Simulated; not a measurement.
**C$_{2}$H$_{7}$AlBF: molecular dynamics (part 5 of 5)**

C$_{2}$H$_{7}$AlBF; UKS B3LYP-D4/STO-3G. It belongs to a series of runs on one base structure; here: dynamics from the start.

Geometry of the input (Å):
```
C  -1.1968  0.7302  -0.3897
C  0.0152  -0.2585  -0.3872
Al 0.1636  -1.2035  1.2959
B  1.4005  0.4104  -0.6363
F  1.5947  1.7016  -0.4382
H  -1.0572  1.5289  0.3562
H  -2.1492  0.2247  -0.1579
H  -1.3211  1.2175  -1.3711
H  -0.1380  -1.0461  -1.1442
H  0.6794  -2.6117  1.3038
H  -0.2502  -0.5064  2.5581
H  2.3362  -0.2423  -0.9554
```

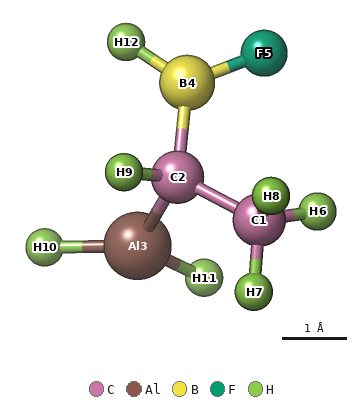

The geometry at step 134 of the log (ball-and-stick view, seen at a tilt; atoms are numbered from 1 in the order of the input).

### Trajectory as extended XYZ, continued
```
12
Properties=species:S:1:pos:R:3:forces:R:3 step=119 time_fs=29.8 energy=-12027.45401 temperature=176.4
C    -1.2014    0.7189   -0.3629    0.1166  -0.6190   0.0281
C     0.0255   -0.2474   -0.3878    0.5183  -0.0765  -0.0445
Al    0.1400   -1.2050    1.2727    0.2629   1.3822   1.2302
B     1.4370    0.3977   -0.6353   -0.4950   0.9701   0.6632
F     1.5924    1.7097   -0.4384    0.1135  -0.7369  -0.2521
H    -1.0309    1.6058    0.2566    0.1322   0.1699   0.0752
H    -2.0859    0.1999    0.0282   -0.2641   0.0555   0.1248
H    -1.4560    1.0307   -1.3731   -0.1193   0.4238  -0.5032
H    -0.1165   -1.0265   -1.1433   -0.2141  -0.2117  -0.2981
H     0.7167   -2.5384    1.4184    0.1775  -1.0111  -0.2142
H    -0.1122   -0.4309    2.5730   -0.1610  -0.3230  -0.6627
H     2.3998   -0.2498   -0.8675   -0.0677  -0.0233  -0.1467
12
Properties=species:S:1:pos:R:3:forces:R:3 step=122 time_fs=30.5 energy=-12027.45319 temperature=178.4
C    -1.2029    0.7195   -0.3643   -0.1972  -0.4653   0.4722
C     0.0291   -0.2463   -0.3842    0.3045  -0.4483  -0.5622
Al    0.1386   -1.2053    1.2725    0.3615   1.2610   1.1989
B     1.4397    0.3992   -0.6363   -0.5614   0.8358   0.7214
F     1.5912    1.7075   -0.4385    0.1859  -0.5464  -0.2510
H    -1.0314    1.6126    0.2688    0.0722  -0.1802  -0.2992
H    -2.1025    0.2074    0.0384    0.1801   0.1821  -0.0578
H    -1.4673    1.0245   -1.3772   -0.0410   0.4466  -0.3848
H    -0.1010   -1.0262   -1.1635   -0.1993   0.1617   0.1520
H     0.7279   -2.5385    1.4151    0.1183  -0.9104  -0.2066
H    -0.1016   -0.4220    2.5675   -0.1875  -0.3314  -0.6199
H     2.3984   -0.2532   -0.8675   -0.0361  -0.0052  -0.1629
12
Properties=species:S:1:pos:R:3:forces:R:3 step=124 time_fs=31.0 energy=-12027.44281 temperature=172.1
C    -1.2040    0.7197   -0.3651   -0.3948  -0.3461   0.6716
C     0.0316   -0.2457   -0.3819    0.1629  -0.6614  -0.8856
Al    0.1377   -1.2054    1.2726    0.4581   1.0954   1.1443
B     1.4413    0.4005   -0.6367   -0.5970   0.7179   0.7472
F     1.5903    1.7060   -0.4386    0.2345  -0.4004  -0.2456
H    -1.0314    1.6168    0.2763    0.0382  -0.3800  -0.5206
H    -2.1132    0.2129    0.0451    0.4452   0.2442  -0.1705
H    -1.4750    1.0217   -1.3812    0.0267   0.4350  -0.2431
H    -0.0913   -1.0257   -1.1768   -0.1942   0.3791   0.4321
H     0.7357   -2.5413    1.4123    0.0511  -0.7801  -0.2052
H    -0.0951   -0.4170    2.5620   -0.2094  -0.3160  -0.5547
H     2.3973   -0.2555   -0.8680   -0.0213   0.0125  -0.1699
12
Properties=species:S:1:pos:R:3:forces:R:3 step=127 time_fs=31.8 energy=-12027.41726 temperature=154.7
C    -1.2057    0.7200   -0.3661   -0.6287  -0.1760   0.8063
C     0.0354   -0.2451   -0.3788   -0.0412  -0.8845  -1.2857
Al    0.1365   -1.2054    1.2728    0.6368   0.7508   1.0123
B     1.4435    0.4028   -0.6370   -0.6375   0.5025   0.7670
F     1.5892    1.7036   -0.4387    0.3064  -0.1566  -0.2302
H    -1.0313    1.6212    0.2850    0.0048  -0.5872  -0.7744
H    -2.1271    0.2223    0.0544    0.7519   0.2839  -0.3051
H    -1.4864    1.0194   -1.3881    0.1425   0.3871   0.0256
H    -0.0774   -1.0231   -1.1947   -0.1986   0.6133   0.7710
H     0.7477   -2.5490    1.4071   -0.0803  -0.5176  -0.2051
H    -0.0862   -0.4110    2.5512   -0.2470  -0.2630  -0.4069
H     2.3956   -0.2589   -0.8695   -0.0091   0.0471  -0.1749
12
Properties=species:S:1:pos:R:3:forces:R:3 step=129 time_fs=32.2 energy=-12027.39871 temperature=141.7
C    -1.2071    0.7201   -0.3666   -0.7228  -0.0846   0.7935
C     0.0380   -0.2449   -0.3771   -0.1700  -0.9564  -1.4765
Al    0.1357   -1.2052    1.2731    0.7688   0.4797   0.8926
B     1.4448    0.4044   -0.6370   -0.6566   0.3375   0.7684
F     1.5884    1.7019   -0.4389    0.3530   0.0194  -0.2152
H    -1.0313    1.6225    0.2887   -0.0029  -0.6502  -0.8789
H    -2.1344    0.2295    0.0597    0.8799   0.2699  -0.3639
H    -1.4936    1.0191   -1.3928    0.2215   0.3424   0.2144
H    -0.0687   -1.0195   -1.2045   -0.2103   0.6950   0.9241
H     0.7556   -2.5558    1.4031   -0.1796  -0.3174  -0.2041
H    -0.0810   -0.4077    2.5427   -0.2740  -0.2097  -0.2798
H     2.3945   -0.2611   -0.8711   -0.0071   0.0744  -0.1746
12
Properties=species:S:1:pos:R:3:forces:R:3 step=131 time_fs=32.8 energy=-12027.38285 temperature=130.6
C    -1.2086    0.7202   -0.3669   -0.7558  -0.0208   0.7112
C     0.0405   -0.2449   -0.3756   -0.2923  -0.9637  -1.5974
Al    0.1350   -1.2050    1.2734    0.9026   0.1947   0.7511
B     1.4459    0.4062   -0.6368   -0.6704   0.1599   0.7613
F     1.5877    1.7003   -0.4391    0.3981   0.2033  -0.1967
H    -1.0312    1.6222    0.2902    0.0022  -0.6485  -0.9267
H    -2.1395    0.2373    0.0642    0.9399   0.2230  -0.3940
H    -1.5004    1.0196   -1.3969    0.2956   0.2932   0.3893
H    -0.0605   -1.0143   -1.2122   -0.2286   0.7127   1.0101
H     0.7631   -2.5634    1.3985   -0.2810  -0.1128  -0.2008
H    -0.0764   -0.4049    2.5335   -0.3015  -0.1450  -0.1356
H     2.3933   -0.2631   -0.8730   -0.0089   0.1039  -0.1719
12
Properties=species:S:1:pos:R:3:forces:R:3 step=134 time_fs=33.5 energy=-12027.36787 temperature=120.7
C    -1.2111    0.7203   -0.3671   -0.6785   0.0112   0.4859
C     0.0442   -0.2452   -0.3740   -0.4628  -0.8545  -1.6386
Al    0.1341   -1.2047    1.2741    1.0921  -0.2243   0.5090
B     1.4474    0.4088   -0.6362   -0.6835  -0.1198   0.7364
F     1.5868    1.6979   -0.4395    0.4618   0.4878  -0.1630
H    -1.0310    1.6190    0.2884    0.0341  -0.5256  -0.8909
H    -2.1431    0.2501    0.0693    0.8990   0.0947  -0.3819
H    -1.5092    1.0216   -1.4014    0.3864   0.2203   0.5915
H    -0.0492   -1.0033   -1.2192   -0.2666   0.6191   1.0058
H     0.7730   -2.5752    1.3907   -0.4247   0.1771  -0.1892
H    -0.0709   -0.4013    2.5191   -0.3414  -0.0347   0.0987
H     2.3914   -0.2656   -0.8768   -0.0161   0.1489  -0.1638
12
Properties=species:S:1:pos:R:3:forces:R:3 step=136 time_fs=34.0 energy=-12027.36325 temperature=118.1
C    -1.2130    0.7204   -0.3672   -0.5400  -0.0136   0.2876
C     0.0466   -0.2457   -0.3733   -0.5673  -0.7056  -1.5700
Al    0.1336   -1.2046    1.2746    1.2023  -0.4771   0.3382
B     1.4482    0.4106   -0.6356   -0.6887  -0.3077   0.7116
F     1.5862    1.6963   -0.4397    0.5009   0.6783  -0.1370
H    -1.0309    1.6152    0.2845    0.0707  -0.3692  -0.7987
H    -2.1428    0.2589    0.0715    0.7873  -0.0244  -0.3358
H    -1.5140    1.0236   -1.4026    0.4277   0.1770   0.6694
H    -0.0423   -0.9940   -1.2209   -0.2978   0.4794   0.9124
H     0.7784   -2.5826    1.3849   -0.5079   0.3452  -0.1764
H    -0.0682   -0.3991    2.5097   -0.3654   0.0407   0.2550
H     2.3901   -0.2669   -0.8798   -0.0217   0.1770  -0.1562
12
Properties=species:S:1:pos:R:3:forces:R:3 step=138 time_fs=34.5 energy=-12027.36031 temperature=116.9
C    -1.2149    0.7205   -0.3671   -0.3355  -0.0737   0.0682
C     0.0488   -0.2462   -0.3729   -0.6642  -0.5016  -1.4263
Al    0.1332   -1.2044    1.2751    1.2938  -0.6939   0.1700
B     1.4488    0.4123   -0.6349   -0.6924  -0.4903   0.6808
F     1.5857    1.6948   -0.4400    0.5366   0.8652  -0.1090
H    -1.0305    1.6105    0.2787    0.1178  -0.1631  -0.6584
H    -2.1406    0.2678    0.0729    0.6152  -0.1641  -0.2613
H    -1.5178    1.0260   -1.4023    0.4501   0.1405   0.6930
H    -0.0362   -0.9836   -1.2204   -0.3322   0.2830   0.7490
H     0.7827   -2.5893    1.3786   -0.5769   0.4853  -0.1595
H    -0.0664   -0.3967    2.5008   -0.3859   0.1111   0.4009
H     2.3888   -0.2677   -0.8832   -0.0264   0.2017  -0.1474
12
Properties=species:S:1:pos:R:3:forces:R:3 step=141 time_fs=35.2 energy=-12027.35231 temperature=112.3
C    -1.2180    0.7206   -0.3670    0.0754  -0.2173  -0.2611
C     0.0520   -0.2473   -0.3729   -0.7945  -0.1129  -1.0855
Al    0.1329   -1.2044    1.2760    1.3875  -0.9293  -0.0565
B     1.4494    0.4146   -0.6335   -0.6964  -0.7426   0.6245
F     1.5851    1.6928   -0.4404    0.5827   1.1302  -0.0643
H    -1.0294    1.6029    0.2671    0.2014   0.2075  -0.3808
H    -2.1347    0.2803    0.0740    0.2701  -0.3948  -0.1068
H    -1.5215    1.0303   -1.3988    0.4452   0.1014   0.6201
H    -0.0284   -0.9667   -1.2164   -0.3865  -0.0980   0.3896
H     0.7864   -2.5971    1.3685   -0.6485   0.6329  -0.1267
H    -0.0653   -0.3926    2.4894   -0.4073   0.1938   0.5801
H     2.3866   -0.2680   -0.8889   -0.0291   0.2292  -0.1325
12
Properties=species:S:1:pos:R:3:forces:R:3 step=143 time_fs=35.8 energy=-12027.34148 temperature=105.0
C    -1.2201    0.7206   -0.3670    0.3959  -0.3325  -0.4477
C     0.0539   -0.2480   -0.3732   -0.8719   0.1788  -0.7976
Al    0.1328   -1.2044    1.2765    1.4171  -1.0146  -0.1772
B     1.4497    0.4160   -0.6323   -0.6985  -0.8892   0.5804
F     1.5848    1.6916   -0.4407    0.6078   1.2909  -0.0336
H    -1.0281    1.5983    0.2581    0.2586   0.4641  -0.1735
H    -2.1298    0.2876    0.0743    0.0097  -0.5469   0.0128
H    -1.5226    1.0336   -1.3945    0.4158   0.0862   0.5004
H    -0.0244   -0.9556   -1.2125   -0.4214  -0.3873   0.0971
H     0.7870   -2.6005    1.3613   -0.6728   0.6854  -0.1008
H    -0.0658   -0.3892    2.4834   -0.4137   0.2256   0.6612
H     2.3851   -0.2676   -0.8932   -0.0266   0.2395  -0.1216
12
Properties=species:S:1:pos:R:3:forces:R:3 step=146 time_fs=36.5 energy=-12027.31895 temperature=89.0
C    -1.2231    0.7205   -0.3672    0.8907  -0.4953  -0.6138
C     0.0565   -0.2491   -0.3738   -0.9761   0.6052  -0.3427
Al    0.1329   -1.2046    1.2773    1.4079  -1.0227  -0.2954
B     1.4498    0.4177   -0.6304   -0.7007  -1.0657   0.5047
F     1.5844    1.6901   -0.4412    0.6358   1.4985   0.0122
H    -1.0249    1.5936    0.2438    0.3292   0.7940   0.1217
H    -2.1225    0.2960    0.0750   -0.3611  -0.7384   0.1871
H    -1.5225    1.0388   -1.3859    0.3360   0.0781   0.2291
H    -0.0202   -0.9408   -1.2064   -0.4645  -0.8141  -0.3526
H     0.7849   -2.6026    1.3500   -0.6724   0.6918  -0.0574
H    -0.0685   -0.3832    2.4773   -0.4093   0.2279   0.7113
H     2.3827   -0.2658   -0.9002   -0.0155   0.2407  -0.1042
12
Properties=species:S:1:pos:R:3:forces:R:3 step=148 time_fs=37.0 energy=-12027.30568 temperature=79.7
C    -1.2249    0.7204   -0.3675    1.1910  -0.5709  -0.6146
C     0.0580   -0.2496   -0.3744   -1.0404   0.8370  -0.0785
Al    0.1331   -1.2049    1.2778    1.3654  -0.9461  -0.3274
B     1.4496    0.4185   -0.6289   -0.7006  -1.1495   0.4478
F     1.5843    1.6894   -0.4415    0.6474   1.6098   0.0415
H    -1.0218    1.5928    0.2345    0.3543   0.9342   0.2779
H    -2.1186    0.2995    0.0759   -0.5518  -0.8204   0.2785
H    -1.5214    1.0425   -1.3794    0.2636   0.0794   0.0044
H    -0.0188   -0.9331   -1.2032   -0.4820  -1.0493  -0.6054
H     0.7815   -2.6018    1.3423   -0.6475   0.6473  -0.0266
H    -0.0715   -0.3785    2.4753   -0.3963   0.1966   0.6943
H     2.3810   -0.2640   -0.9052   -0.0031   0.2319  -0.0918
```

### Results in brief

- outcome: finished
- mean temperature over the second half: 144 K
- trajectory: 148 steps, 37 fs
- ensemble: nvt_nose_hoover
- temperature in the input: 200.0 K
- time step: 0.25 fs
- potential energy (last step): −12027.3059 eV
- mean-field energy (last step): −12026.9374 eV
- largest force (length of the vector) (last step): 1.736 eV/Å
- hardware: 1 thread of Arm Neoverse V1, 24 GiB of memory available, shared host
- wall time: 8.3 min
- peak memory: 0.13 GiB

So short a trajectory is not equilibrated.
